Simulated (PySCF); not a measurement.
**CISD/STO-6G run of SbH3 (SMILES [H][Sb]([H])[H])**

What is the energy change on altering one bond length of SbH3 at CISD/STO-6G? 

Program for the calculation: PySCF 2.14.0.

10 further runs of the same task are left out: 10 set aside as unsound or not needed.

**1. The system as given**

The species is SbH3 (4 atoms), meant as a singlet with charge 0. SMILES: `[H][Sb]([H])[H]`. The shape comes from GFN2-xTB, which is rough for such elements, and wasn't checked as a minimum.

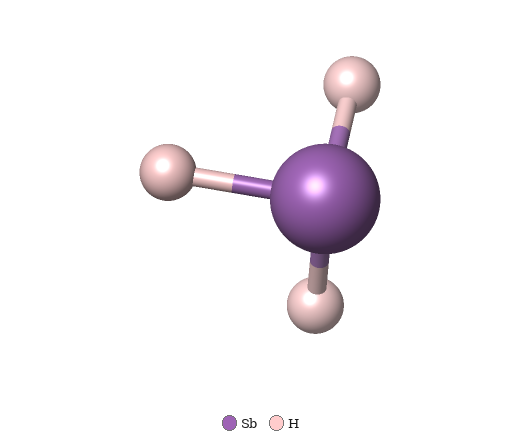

The structure, seen from a chosen angle (antimony purple, hydrogen pink).

**2. A single-point energy at CISD/STO-6G**

Input file calc.py:

```python
# SbH3
from pyscf import gto, ci

mol = gto.M(
    atom='''
Sb    -0.010186     0.013152     1.408432
H      2.575338    -0.058506    -0.450511
H     -1.240889     2.250928    -0.494012
H     -1.324263    -2.205575    -0.463909
''',
    max_memory=1860,
    unit='bohr',
    basis='sto-6g',
    verbose=4,
    charge=0,
)

hf = mol.RHF()
hf.conv_tol = 1e-10
hf.kernel()
if not hf.converged:
    hf = hf.newton().run(hf.mo_coeff, hf.mo_occ)

cisd = ci.CISD(hf, frozen=18)
cisd.kernel()
e_tot = cisd.e_tot
print('Final energy', e_tot)
```

Run with:

```console
$ OMP_NUM_THREADS=1 python calc.py
```

The log of the run:

```text
PySCF version 2.14.0

[INPUT] num. atoms = 4
[INPUT] num. electrons = 54
[INPUT] charge = 0
[INPUT] spin (= nelec alpha-beta = 2S) = 0
[INPUT] symmetry False subgroup None
[INPUT] Mole.unit = bohr
[INPUT] Symbol           X                Y                Z      unit          X                Y                Z       unit  Magmom
[INPUT]  1 Sb    -0.005390199070   0.006959738678   0.745310117530 AA   -0.010186000000   0.013152000000   1.408432000000 Bohr   0.0
[INPUT]  2 H      1.362810180016  -0.030960041902  -0.238400154469 AA    2.575338000000  -0.058506000000  -0.450511000000 Bohr   0.0
[INPUT]  3 H     -0.656650180081   1.191139801022  -0.261419892321 AA   -1.240889000000   2.250928000000  -0.494012000000 Bohr   0.0
[INPUT]  4 H     -0.700769800865  -1.167140026975  -0.245490070741 AA   -1.324263000000  -2.205575000000  -0.463909000000 Bohr   0.0

nuclear repulsion = 48.7030783965533
number of shells = 14
number of NR pGTOs = 180
number of NR cGTOs = 30
basis = sto-6g
ecp = {}

******** <class 'pyscf.scf.hf.RHF'> ********
method = RHF
initial guess = minao
damping factor = 0
level_shift factor = 0
DIIS = <class 'pyscf.scf.diis.CDIIS'>
diis_start_cycle = 1
diis_space = 8
diis_damp = 0
SCF conv_tol = 1e-10
SCF conv_tol_grad = None
SCF max_cycles = 50
direct_scf = True
direct_scf_tol = 1e-13
Set gradient conv threshold to 1e-05
Initial guess from minao.
init E= -6269.16288403984
  HOMO = -0.515503706279226  LUMO = -0.0500562850775072  gap/eV = 12.66547
cycle= 1 E= -6285.34552677847  delta_E= -16.2  |g|= 0.34  |ddm|= 2.13
  HOMO = -0.204403885621411  LUMO = 0.340646177019474  gap/eV = 14.83157
cycle= 2 E= -6285.40225531953  delta_E= -0.0567  |g|= 0.0217  |ddm|= 0.708
  HOMO = -0.256937137339229  LUMO = 0.33076581396273  gap/eV = 15.99221
cycle= 3 E= -6285.40253249987  delta_E= -0.000277  |g|= 0.0048  |ddm|= 0.0639
  HOMO = -0.256774558877683  LUMO = 0.330856273492064  gap/eV = 15.99025
cycle= 4 E= -6285.40254897184  delta_E= -1.65e-05  |g|= 0.000332  |ddm|= 0.02
  HOMO = -0.25676272779163  LUMO = 0.330910882857159  gap/eV = 15.99141
cycle= 5 E= -6285.40254905656  delta_E= -8.47e-08  |g|= 3.17e-05  |ddm|= 0.00135
  HOMO = -0.256769460486614  LUMO = 0.330913854567392  gap/eV = 15.99168
cycle= 6 E= -6285.40254905723  delta_E= -6.74e-10  |g|= 8.45e-07  |ddm|= 0.000106
  HOMO = -0.256769633175983  LUMO = 0.330913835985292  gap/eV = 15.99168
cycle= 7 E= -6285.40254905723  delta_E= 1.82e-12  |g|= 8.93e-08  |ddm|= 1.52e-06
  HOMO = -0.256769631545232  LUMO = 0.330913842224337  gap/eV = 15.99168
Extra cycle  E= -6285.40254905723  delta_E=    0  |g|= 2.81e-08  |ddm|= 2.39e-07
converged SCF energy = -6285.40254905723

******** <class 'pyscf.ci.cisd.RCISD'> ********
CISD nocc = 9, nmo = 12
frozen orbitals 18
max_cycle = 50
direct = 0
conv_tol = 1e-09
max_cycle = 50
max_space = 12
lindep = 0
nroots = 1
Init t2, MP2 energy = -0.0381729635633088
RCISD converged
E(RCISD) = -6285.459265127106  E_corr = -0.05671606987461137
Final energy -6285.459265127106
```

Run time: 1.9 s. Hardware: 1 thread of Arm Neoverse V1, shared host; peak memory 0.12 GiB.

**3. The distorted shape, same level**

Input file run.py:

```python
from pyscf import gto, ci

mol = gto.M(
    atom=[
    ('Sb', (0.776138, -1.414085, 1.953411)),
    ('H', (2.144338, -1.452005, 0.969701)),
    ('H', (-0.656650, 1.191140, -0.261420)),
    ('H', (0.080758, -2.588185, 0.962611)),
],
    basis='sto-6g',
    max_memory=1860,
    verbose=4,
    spin=0,
)

calc0 = mol.RHF()
calc0.conv_tol = 1e-10
calc0.kernel()
if not calc0.converged:
    calc0 = calc0.newton().run(calc0.mo_coeff, calc0.mo_occ)

cisd = ci.CISD(calc0, frozen=18)
cisd.kernel()
e_final = cisd.e_tot
print('Final energy', e_final)
```

Run with:

```console
$ OMP_NUM_THREADS=1 python run.py
```

The log of the run:

```text
PySCF version 2.14.0

[INPUT] num. atoms = 4
[INPUT] num. electrons = 54
[INPUT] charge = 0
[INPUT] spin (= nelec alpha-beta = 2S) = 0
[INPUT] symmetry False subgroup None
[INPUT] Mole.unit = angstrom
[INPUT] Symbol           X                Y                Z      unit          X                Y                Z       unit  Magmom
[INPUT]  1 Sb     0.776138000000  -1.414085000000   1.953411000000 AA    1.466688254868  -2.672233366856   3.691411798713 Bohr   0.0
[INPUT]  2 H      2.144338000000  -1.452005000000   0.969701000000 AA    4.052211538498  -2.743891781499   1.832469312717 Bohr   0.0
[INPUT]  3 H     -0.656650000000   1.191140000000  -0.261420000000 AA   -1.240888659696   2.250928376014  -0.494012203484 Bohr   0.0
[INPUT]  4 H      0.080758000000  -2.588185000000   0.962611000000 AA    0.152610502368  -4.890960809707   1.819071154494 Bohr   0.0

[... 52 lines left out ...]
converged SCF energy = -6285.09595606128
[... 1 line left out ...]
******** <class 'pyscf.ci.cisd.RCISD'> ********
CISD nocc = 9, nmo = 12
frozen orbitals 18
max_cycle = 50
direct = 0
conv_tol = 1e-09
max_cycle = 50
max_space = 12
lindep = 0
nroots = 1
Init t2, MP2 energy = -0.151532324561903
RCISD converged
E(RCISD) = -6285.303217636248  E_corr = -0.207261574964939
Final energy -6285.303217636248
```

Run time: 1.9 s. Hardware: 1 thread of Arm Neoverse V1, shared host; peak memory 0.12 GiB.

**4. Results**

Level: CISD/STO-6G, 18 core orbitals frozen.

| quantity | value |
| --- | --- |
| first shape: total energy | -6285.45927 Eh |
| first shape: dipole moment (Hartree–Fock density) | 0.59 D |
| first shape: HOMO energy (Hartree–Fock orbitals) | -6.99 eV |
| first shape: LUMO energy (Hartree–Fock orbitals) | 9.00 eV |
| first shape: HOMO–LUMO gap (Hartree–Fock orbitals) | 15.99 eV |
| first shape: correlation energy (18 core orbitals frozen) | -56.7 mEh |
| distorted shape: total energy | -6285.30322 Eh |
| distorted shape: dipole moment (Hartree–Fock density) | 1.59 D |
| distorted shape: HOMO energy (Hartree–Fock orbitals) | -4.09 eV |
| distorted shape: LUMO energy (Hartree–Fock orbitals) | 0.88 eV |
| distorted shape: HOMO–LUMO gap (Hartree–Fock orbitals) | 4.97 eV |
| distorted shape: correlation energy (18 core orbitals frozen) | -207.3 mEh |
| energy change with the Sb1–H3 bond stretched from 1.685 to 3.707 Å | 4.246 eV |

What this shows: One bond (distorted shape) is far stretched, which a spin-restricted single reference describes badly; a broken-symmetry solution may lie lower. With the Sb1–H3 bond stretched from 1.685 to 3.707 Å the energy rises by 4.25 eV (98 kcal/mol). The first shape isn't relaxed at this level, so the change isn't measured from a minimum. A restricted reference can't describe the breaking bond well at this length. The minimal basis adds a large error of its own. Mulliken charges (first shape) of the mean-field density run from -0.14 on H2 to +0.42 on Sb1. Relativity is left out (first shape) although the molecule holds a heavy atom. Relativity is left out (distorted shape) although the molecule holds a heavy atom.
